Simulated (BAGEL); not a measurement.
**SiNH4 (SMILES [NH][SiH3]): UHF/3-21G (density fitting with qzvpp-jkfit)**

Aim: the vertical doublet–quartet gap of SiNH4 at UHF/3-21G (density fitting with qzvpp-jkfit), from 2 runs. 

The calculation is run with BAGEL 1.2.2.

1 further run of the same task is left out (it didn't finish).

## Step 1: The system as given

SiNH4 has 6 atoms, charge 0, and is taken as a doublet. As SMILES, `[NH][SiH3]`. The coordinates come from a PBE0-D4/def2-TZVP relaxation.

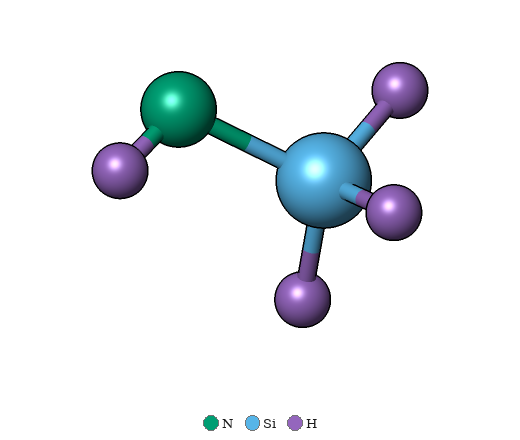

The structure, seen from a chosen angle (nitrogen teal, silicon blue, hydrogen purple).

## Step 2: A single-point energy at UHF/3-21G (density fitting with qzvpp-jkfit)

hf.json reads:

```json
{ "bagel": [

{
  "title": "molecule",
  "basis": "3-21g",
  "df_basis": "qzvpp-jkfit",
  "angstrom": true,
  "geometry": [
    { "atom": "N", "xyz": [       0.592100,      -0.835200,       0.909500 ] },
    { "atom": "Si", "xyz": [      -0.203700,       0.347600,      -0.110000 ] },
    { "atom": "H", "xyz": [       0.922800,      -1.640700,       0.372700 ] },
    { "atom": "H", "xyz": [      -1.310600,      -0.282300,      -0.885500 ] },
    { "atom": "H", "xyz": [       0.789500,       0.911800,      -1.068900 ] },
    { "atom": "H", "xyz": [      -0.748100,       1.434800,       0.736200 ] }
  ]
},

{ "title": "uhf", "nopen": 1 },

{ "title": "print", "file": "orbitals.molden", "orbitals": true }

]}
```

The run is started by

```
$ BAGEL_NUM_THREADS=1 BAGEL hf.json > hf.out
```

The program printed:

```text
* using 1 threads per process

  ===============================================================
  ===============================================================

  *** Geometry ***

  { "atom" : "N", "xyz" : [      1.118907,     -1.578299,      1.718706 ] },
  { "atom" : "Si", "xyz" : [     -0.384937,      0.656869,     -0.207870 ] },
  { "atom" : "H", "xyz" : [      1.743839,     -3.100474,      0.704301 ] },
  { "atom" : "H", "xyz" : [     -2.476675,     -0.533470,     -1.673352 ] },
  { "atom" : "H", "xyz" : [      1.491939,      1.723052,     -2.019928 ] },
  { "atom" : "H", "xyz" : [     -1.413704,      2.711379,      1.391216 ] },

  Number of auxiliary basis functions:      277

  Since a DF basis is specified, we compute 2- and 3-index integrals:
    o Being stored without compression. Storage requirement is 0.002 GB

  Number of basis functions:       30
  Number of electrons      :       25

    * METHOD: MOLECULE                             0.04

  *** Open-shell HF ***

  === Nuclear Repulsion ===
    56.6744251135

      * DIIS with orbital gradients will be used.

  === UHF iteration (3-21g) ===
      0       -343.66263332          0.06889859           0.01
      1       -343.76566819          0.03824084           0.01
      2       -343.79781159          0.02011878           0.01
      3       -343.80600109          0.00281851           0.01
      4       -343.80695786          0.00033329           0.01
      5       -343.80703411          0.00010658           0.01
      6       -343.80706422          0.00003127           0.01
      7       -343.80707156          0.00001825           0.01
      8       -343.80707471          0.00000971           0.01
      9       -343.80707545          0.00000325           0.01
     10       -343.80707545          0.00000273           0.01
     11       -343.80707545          0.00000241           0.01
     12       -343.80707546          0.00000142           0.01
     13       -343.80707546          0.00000051           0.01
     14       -343.80707546          0.00000023           0.01
     15       -343.80707546          0.00000008           0.01
     16       -343.80707546          0.00000002           0.01
     17       -343.80707546          0.00000001           0.01
     18       -343.80707546          0.00000001           0.01
    * SCF iteration converged.

    * S^2 (UHF) is 0.7579

    * Permanent dipole moment:
           (    0.037621,     0.190553,     0.723619) a.u.

    * METHOD: UHF                                  0.21

    * METHOD: PRINT                                0.00

  ===============================================================
```

It took 0.42 s on 1 thread of Arm Neoverse V2, shared host.

## Step 3: The quartet

job.json reads:

```json
{ "bagel" : [

{
  "title" : "molecule",
  "basis" : "3-21g",
  "df_basis" : "qzvpp-jkfit",
  "angstrom" : true,
  "geometry" : [
    { "atom" : "N", "xyz" : [    0.592100,   -0.835200,    0.909500 ] },
    { "atom" : "Si", "xyz" : [   -0.203700,    0.347600,   -0.110000 ] },
    { "atom" : "H", "xyz" : [    0.922800,   -1.640700,    0.372700 ] },
    { "atom" : "H", "xyz" : [   -1.310600,   -0.282300,   -0.885500 ] },
    { "atom" : "H", "xyz" : [    0.789500,    0.911800,   -1.068900 ] },
    { "atom" : "H", "xyz" : [   -0.748100,    1.434800,    0.736200 ] }
  ]
},
{
  "title" : "uhf",
  "charge" : 0,
  "nopen" : 3
},
{
  "title" : "print",
  "file" : "orbitals.molden",
  "orbitals" : true
}

]}
```

The run is started by

```
$ BAGEL_NUM_THREADS=1 BAGEL job.json > job.out
```

The program printed:

```text
* using 1 threads per process

  ===============================================================
  ===============================================================

  *** Geometry ***

  { "atom" : "N", "xyz" : [      1.118907,     -1.578299,      1.718706 ] },
  { "atom" : "Si", "xyz" : [     -0.384937,      0.656869,     -0.207870 ] },
  { "atom" : "H", "xyz" : [      1.743839,     -3.100474,      0.704301 ] },
  { "atom" : "H", "xyz" : [     -2.476675,     -0.533470,     -1.673352 ] },
  { "atom" : "H", "xyz" : [      1.491939,      1.723052,     -2.019928 ] },
  { "atom" : "H", "xyz" : [     -1.413704,      2.711379,      1.391216 ] },

  Number of auxiliary basis functions:      277

  Since a DF basis is specified, we compute 2- and 3-index integrals:
    o Being stored without compression. Storage requirement is 0.002 GB

  Number of basis functions:       30
  Number of electrons      :       25

    * METHOD: MOLECULE                             0.04

  *** Open-shell HF ***

  === Nuclear Repulsion ===
    56.6744251135

      * DIIS with orbital gradients will be used.

  === UHF iteration (3-21g) ===
      0       -343.40515697          0.05562915           0.01
      1       -343.50691431          0.03669627           0.01
      2       -343.55489874          0.02060579           0.01
      3       -343.57022825          0.00624009           0.01
      4       -343.57806985          0.00196070           0.01
      5       -343.57903588          0.00084231           0.01
      6       -343.57946995          0.00036190           0.01
      7       -343.57956414          0.00016430           0.01
      8       -343.57958103          0.00005875           0.01
      9       -343.57958213          0.00002052           0.01
     10       -343.57958238          0.00001077           0.01
     11       -343.57958252          0.00000398           0.01
     12       -343.57958255          0.00000234           0.01
     13       -343.57958256          0.00000117           0.01
     14       -343.57958256          0.00000065           0.01
     15       -343.57958256          0.00000029           0.01
     16       -343.57958256          0.00000011           0.01
     17       -343.57958256          0.00000005           0.01
     18       -343.57958256          0.00000002           0.01
     19       -343.57958256          0.00000001           0.01
    * SCF iteration converged.

    * S^2 (UHF) is 3.7616

    * Permanent dipole moment:
           (   -0.623329,     0.970076,    -0.642787) a.u.

    * METHOD: UHF                                  0.22

    * METHOD: PRINT                                0.00

  ===============================================================
```

It took 0.44 s on 1 thread of Arm Neoverse V2, shared host.

## Step 4: What came out

Level: UHF/3-21G (density fitting with qzvpp-jkfit).

| quantity | value |
| --- | --- |
| doublet: total energy | -343.80708 Eh |
| doublet: dipole moment | 1.90 D |
| doublet: ⟨S²⟩ | 0.758 |
| quartet: total energy | -343.57958 Eh |
| quartet: dipole moment | 3.36 D |
| quartet: ⟨S²⟩ | 3.762 |
| vertical energy of the quartet above the doublet | 6.190 eV |

**Reading.** At this shape the quartet lies 6.19 eV (597 kJ/mol) above the doublet.
